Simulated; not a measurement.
# ZnAs2C (II-IV-V2 ordering on wurtzite lattice): independent-particle optics

Aim: the dielectric function of ZnAs2C (II-IV-V2 ordering on wurtzite lattice) in the independent-particle picture, and how it depends on the functional. The runs, in order: optics with PBE on 6×6×4; optics with r2SCAN on 6×6×4.

Method: plane waves, PAW; no local fields, no excitons.

4 further runs of the same task are left out: 4 that didn't finish.

## (1) Starting point

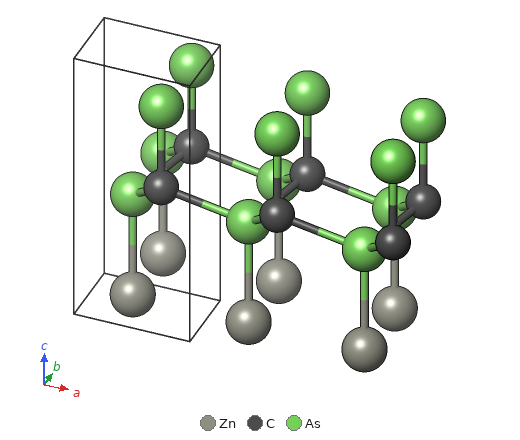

The starting structure, seen slightly off an axis (zinc grey, carbon dark grey, arsenic green). 3×2×1 cells are drawn.

As a file:

```
Zn C As
1.0
     3.59226    0.00000    0.00000
    -1.79613    3.11099    0.00000
     0.00000    0.00000    6.18099
Zn C As
1 1 2
Cartesian
  0.0000 2.0740 0.0414
  1.7961 1.0370 3.1784
  0.0000 2.0740 2.4606
  1.7961 1.0370 5.1363
```

The cell was relaxed beforehand with r2SCAN; those runs aren't shown.

## (2) Optics, PBE

input.yaml

```yaml
crystal:
  lattice:
    - [3.5922618382, 0.0, 0.0]
    - [-1.7961309191, 3.1109900089, 0.0]
    - [0.0, 0.0, 6.1809852924]
  atoms:
    - { symbol: Zn, position: [0.3333333333, 0.6666666667, 0.0066982408] }
    - { symbol: C, position: [0.6666666667, 0.3333333333, 0.5142215092] }
    - { symbol: As, position: [0.3333333333, 0.6666666667, 0.3980888488] }
    - { symbol: As, position: [0.6666666667, 0.3333333333, 0.8309914013] }
kpoints:
  mp_grid: { grid: [6, 6, 4] }
hamiltonian:
  xc: pbe
scf:
  occupations: { method: fermi_dirac, width: 0.02 }
output:
  optics:
    e_range: [0, 12]
    de: 0.05
    sigma: 0.1
    bands: { spectra_wanted_up_to: 12 }
```

Launch:

```bash
$ dft run input.yaml --threads 4 --pin off --max-ram 3686MiB --backend cpu --events-out ev --progress --plain --runs-dir out
```

Log:

```text
Warning: RAYON_NUM_THREADS=4 ignored (pool sized by the plan → 4); use --threads N
Engine: dft, aarch64-unknown-linux-gnu
Pseudopotentials: kind: paw
Pseudopotential: Zn, paw, valence charge 12, recommended cutoff 420 eV (normal), Zn.paw
Pseudopotential: C, paw, valence charge 4, recommended cutoff 420 eV (normal), C.paw
Pseudopotential: As, paw, valence charge 15, recommended cutoff 420 eV (normal), As.paw
Functional definition: PBE
  parameter kappa = 0.804
  parameter beta = 0.06672455060314922
  exchange = pbe_x(kappa = kappa, mu = beta*pi^2/3)
  correlation = pbe_c(beta = beta)
Crystal: 4 atoms, lattice volume = 69.076 Å³
Basis set: ecut = 420 eV, 1305 PW (Γ)
Bands: 28, of which v1, the nominal top of the filled ones, is band 23 counted from 1 (22 counted from 0)
Symmetry: 6 space group operations
Space group: P3m1 (ITA 156), of the structure as read, at distance tolerance 4.1e-5 Å
k-points: 24 of 144 (time reversal used)
Non-local potential: Zn, projectors of the file, l = 0: 2, l = 1: 2, l = 2: 3, l = 3: 1
Non-local potential: C, projectors of the file, l = 0: 2, l = 1: 2, l = 2: 1
Non-local potential: As, projectors of the file, l = 0: 2, l = 1: 2, l = 2: 3, l = 3: 1
PAW form: soft (Blöchl's): semilocal exchange-correlation on the pseudo side does not see the compensation charge
PAW one-centre angular grid: Zn, 590 points (default); XC on 64 Gauss nodes
PAW one-centre angular grid: C, 110 points (default); XC on 64 Gauss nodes
PAW one-centre angular grid: As, 590 points (default); XC on 64 Gauss nodes
Initial density: superposition of atomic densities (neutral atoms: chi_scale 0, normalization atom), corrected by the library's trained network
Initial wavefunctions: pseudopotential atomic-orbital guess
Functional: x = pbe(κ = 0.804, μ = 0.2195149727645171), c = pbe(β = 0.06672455060314922)
SCF iter   1: F=—  HF=-13279.401426 eV  |F-HF|=—  |Δ(HF+E_count)|=         —  Δρ=4.48e-3  dr2=3.73e-2  ethr=1.77e-3  ⟨swp⟩=6.0  Hψ=3010  notcnv=0
preconditioner: auto → LDOS  [metal: Δε(μ)=0.044 eV  Ē_g=10.039 eV  σ=0.020 eV  W_gap=0.45  n_scr=22 (ndim 8)  ℏωp=22.8 eV  f_vac=0.017  D(μ)=1.71/eV (n_scr^D=10)  β→1.0]
SCF iter   2: F=—  HF=-13279.399071 eV  |F-HF|=—  |Δ(HF+E_count)|=   2.35e-3  Δρ=3.10e-3  dr2=2.28e-2  ethr=8.11e-5  ⟨swp⟩=3.1  Hψ=1293  notcnv=0  defer=16
SCF iter   3: F=—  HF=-13279.394743 eV  |F-HF|=—  |Δ(HF+E_count)|=   4.33e-3  Δρ=1.09e-3  dr2=2.49e-3  ethr=4.95e-5  ⟨swp⟩=3.1  Hψ=1062  notcnv=0  defer=16
SCF iter   4: F=—  HF=-13279.394464 eV  |F-HF|=—  |Δ(HF+E_count)|=   2.80e-4  Δρ=7.92e-4  dr2=3.46e-4  ethr=5.41e-6  ⟨swp⟩=2.0  Hψ=1012  notcnv=0  defer=16
SCF iter   5: F=—  HF=-13279.394330 eV  |F-HF|=—  |Δ(HF+E_count)|=   1.34e-4  Δρ=2.32e-4  dr2=4.47e-5  ethr=7.52e-7  ⟨swp⟩=2.0  Hψ=914  notcnv=0  defer=16
SCF iter   6: F=—  HF=-13279.394328 eV  |F-HF|=—  |Δ(HF+E_count)|=   2.30e-6  Δρ=5.01e-5  dr2=2.80e-6  ethr=9.72e-8  ⟨swp⟩=2.0  Hψ=899  notcnv=0  defer=16
SCF iter   7: F=—  HF=-13279.394330 eV  |F-HF|=—  |Δ(HF+E_count)|=   1.80e-6  Δρ=1.45e-5  dr2=1.16e-7  ethr=6.08e-9  ⟨swp⟩=2.0  Hψ=1006  notcnv=0  defer=16
SCF iter   8: F=—  HF=-13279.394330 eV  |F-HF|=—  |Δ(HF+E_count)|=   1.81e-7  Δρ=4.18e-6  dr2=1.08e-8  ethr=2.51e-10  ⟨swp⟩=2.0  Hψ=1090  notcnv=0  defer=16
SCF iter   9: F=—  HF=-13279.394330 eV  |F-HF|=—  |Δ(HF+E_count)|=   1.43e-8  Δρ=1.22e-6  dr2=1.04e-9  ethr=2.34e-11  ⟨swp⟩=2.0  Hψ=1151  notcnv=0  defer=16
SCF iter  10: F=—  HF=-13279.394330 eV  |F-HF|=—  |Δ(HF+E_count)|=  9.97e-10  Δρ=4.94e-7  dr2=1.65e-10  ethr=2.27e-12  ⟨swp⟩=2.0  Hψ=1209  notcnv=0  defer=16
SCF iter  11: F=—  HF=-13279.394330 eV  |F-HF|=—  |Δ(HF+E_count)|=  2.36e-11  Δρ=1.52e-7  dr2=2.37e-11  ethr=1.00e-12  ⟨swp⟩=2.2  Hψ=1149  notcnv=0  defer=16
SCF iter  12: F=-13279.394330 eV  HF=-13279.394330 eV  |F-HF|=0.00e0  |Δ(HF+E_count)|=  5.46e-12  Δρ=6.68e-8  dr2=4.04e-12  ethr=1.00e-12  ⟨swp⟩=5.9  Hψ=1924  notcnv=0
SCF 1 converged in 12 iterations: F = -13279.394330 eV  dr2 = 4.04e-12
NSCF: frozen V_eff on 24 k-points
Optics k sum: 0 of 24 k-points
[...]
output.optics: what the bands over the 45 summed would add to eps1, eps2 and the energy-loss function is held between a lower and an upper bound (8 Lanczos steps). eps1, eps2 and their loss function (loss_summed_bands) are given on every row as the summed bands alone make them. Along an axis, on a row where the two bounds hold the loss function to about 1 % of the greater of itself and 0.5 % of |1/eps|, its cell (loss_completed) is given, with the completed eps1 and eps2 that it is formed of (a cell that is left empty reads nan in the table and null in the record). The two bounds hold it so along every axis on all 240 rows up to 12.000 eV. The run works to bound the rows up to 12.000 eV and no higher ones: a peak of the loss function over that energy may be left empty with no warning. To have the run work for it, set output.optics.bands.spectra_wanted_up_to to a higher energy. perfect_screening_sum, loss_f_sum_n_eff and, beside carriers, perfect_screening_limit are those of loss_summed_bands: over the bounded function the two sums would run over rows that are not all bounded, and lack what the bands left out lay past the top of the energy grid. Bounded is said of the bands left out alone, which are those that the basis at basis.ecutwfc holds: it says nothing of that cutoff, of the k-point mesh, of what the sum inside its cells errs by (eps2_relative_error), of the factors of all_electron_strengths, nor of how far the SCF is converged. The bands left out are taken at the k-points, and what their mean over the points' cells stands off that by is in neither bound: the run's estimate of it, which the test of a row counts in, is 0.06 % of |eps| at the most among the values given; where the mean stood off by over 0.5 % the points' spread read 0.1 to 3 times that
SCF converged after 12 iterations
Free energy (F): -13279.394330 eV
Harris-Foulkes:  -13279.394330 eV  (|F-HF|=0.00e0)
Internal energy: -13279.391985 eV  (E = F + TS)
E sigma→0 (E₀):  -13279.393158 eV
Entropy (-TS):   -0.002345 eV (-0.586 meV/atom)
Fermi energy:    9.830769 eV
--- Per-component energies (eV) ---
  E_band       = -449.005433
  E_kinetic    = 420.497273
  E_local      = -5395.019832  (includes V_loc(G=0)·N_el)
  E_nonlocal   = -703.346935
  E_hartree    = 2715.040524
  E_xc         = -343.263901
  E_vxc        = -269.485702  (∫ρ·V_xc dr)
  E_paw        = -5592.752084  (= ΣΔE_a)
  E_vpaw       = 68.269029  (= ΣTr[D̂ρ^β])
  E_aug_tail   = -0.000326  (compensation charges beyond the density's cutoff)
  E_ewald      = -4380.546706
  E_smearing   = -0.002345  (= −TS)
  E_closure    = -0.000000  (closes the sum)
  Σ components = -13279.394330   (vs F -13279.394330, Δ=0.00e0)
--- Band table (eV; the first three rows and the last of 24) ---
  k-point 0: bands = ["-26.9102", "-26.9102", "-26.8268", "-26.8268", "-26.8087", "-25.7991", "-25.7695", "-25.7695", "-25.7237", "-25.7237", "-5.5393", "-2.2829", "1.0351", "2.1643", "2.1643", "2.2545", "2.4404", "2.4404", "6.7329", "6.7329", "7.8956", "8.5222", "11.2357", "11.2357", "12.1831", "12.1927", "12.1927", "14.6659"]
  k-point 1: bands = ["-26.9103", "-26.9103", "-26.8268", "-26.8268", "-26.8087", "-25.7991", "-25.7695", "-25.7695", "-25.7237", "-25.7237", "-5.4720", "-2.6045", "1.3861", "2.1633", "2.1633", "2.4391", "2.4391", "2.6632", "6.6721", "6.7649", "6.7649", "8.6219", "10.9672", "10.9672", "12.4783", "12.4783", "12.7713", "15.0048"]
  k-point 2: bands = ["-26.9103", "-26.9103", "-26.8268", "-26.8268", "-26.8087", "-25.7991", "-25.7695", "-25.7695", "-25.7237", "-25.7237", "-5.3966", "-2.8856", "1.5645", "2.1623", "2.1623", "2.4378", "2.4378", "3.6119", "5.2740", "6.7980", "6.7980", "8.6379", "10.7687", "10.7687", "12.7000", "12.7000", "13.0241", "15.8190"]
  k-point 23: bands = ["-26.9083", "-26.9064", "-26.8284", "-26.8282", "-26.8052", "-25.7962", "-25.7708", "-25.7705", "-25.7210", "-25.7207", "-3.0831", "-1.7633", "-0.0415", "2.0641", "2.2706", "2.4130", "2.4153", "2.8186", "3.7846", "4.0045", "6.1102", "6.3234", "8.1065", "11.4323", "12.0652", "13.2142", "14.1507", "14.8243"]
```

Wall time 3 min (4 threads of Arm Neoverse V1, shared host); peak memory 0.82 GiB.

From the head of optics.tsv:

```
# eps2_relative_error = 0.0020
# drude_weight_relative_error = 0.0067
# drude_damping_ev = 0e0
# drude_plasma_energy_squared_ev2(xx yy zz xy xz yz) = 28.845043 28.845043 6.090516 0.000000 0.000000 0.000000
# drude_plasma_energy_ev(xx yy zz) = 5.370758 5.370758 2.467897
# f_sum_n_eff(xx yy zz) = 16.948394 16.948394 17.168505 of n_electrons = 46.000000
# n_bands = 45
# n_bands_set_by = photon_energy
# valid_up_to_ev = 19.125088
```

The dielectric function from optics.tsv (yy equals xx), one row in 6 (narrow peaks fall between the rows):

```
E (eV)  ε₂ xx  ε₂ zz      ε₁ xx     ε₁ zz
  0.05  41.55  11.06  -11379.00  -2394.30
  0.35  65.77  10.61    -223.71    -40.52
  0.65  44.46   4.25     -70.52     -2.89
  0.95  14.25   2.30     -36.05      5.87
  1.25  11.14   2.27     -18.47     10.27
  1.55   7.89   4.03      -9.63     12.63
  1.85   4.87   3.43      -1.82     13.81
  2.15   9.58   5.10       1.68     16.45
  2.45   8.04   9.41       0.91     17.09
  2.75   7.93  11.84       1.77     15.16
  3.05   6.73  11.41       2.56     14.15
  3.35   6.83  16.04       3.48     16.40
  3.65   7.48  20.54       5.48     13.02
  3.95  10.96  27.82       5.69      5.38
  4.25  11.15  19.31       3.55     -3.12
  4.55   9.98  13.92       1.74     -4.76
  4.85  11.15  10.46       3.77     -2.52
  5.15  12.91  10.12       0.10      0.22
  5.45  11.23  10.46      -1.78     -2.22
  5.75  10.47  12.21      -2.66     -1.51
  6.05   9.21  12.05      -3.56     -5.76
  6.35   7.56   7.43      -4.29     -6.85
  6.65   6.44   5.15      -3.56     -4.26
  6.95   6.01   5.68      -3.99     -3.54
  7.25   4.79   4.77      -3.75     -3.25
  7.55   4.53   4.40      -3.41     -2.99
  7.85   3.94   4.69      -3.53     -2.70
  8.15   3.49   4.45      -3.20     -3.04
  8.45   2.93   3.86      -3.08     -3.24
  8.75   2.53   3.28      -2.80     -3.18
  9.05   2.28   2.99      -2.52     -2.58
  9.35   2.02   3.37      -2.30     -3.03
  9.65   1.73   2.08      -2.08     -3.63
  9.95   1.66   1.38      -1.78     -2.77
 10.25   1.51   1.17      -1.59     -2.22
 10.55   1.50   1.22      -1.37     -1.91
 10.85   1.51   1.01      -1.30     -1.68
 11.15   1.44   0.92      -1.32     -1.36
 11.45   1.22   0.94      -1.25     -1.08
 11.75   1.13   1.01      -1.05     -0.87
```

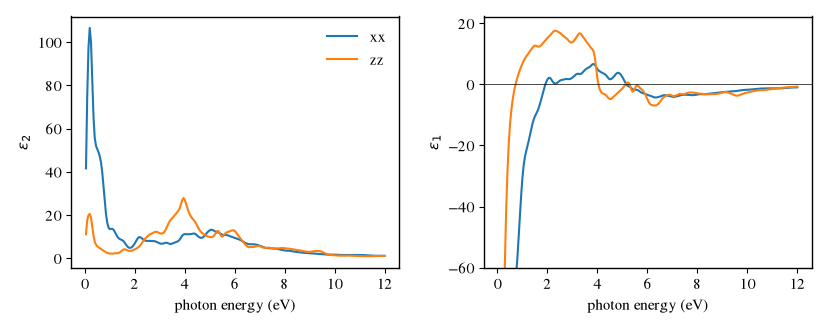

ε₂ and ε₁ against photon energy, from the bands summed. The free carriers drive ε₁ far below the frame at low energy.

Tallest peaks of ε₂ (mean of the periodic axes): 77.9 at 0.20 eV, 16.6 at 3.95 eV, 12.2 at 5.30 eV. The bands are partly filled, so the low end hangs on the mesh and the damping.

(Continued in part 2 of 2.)
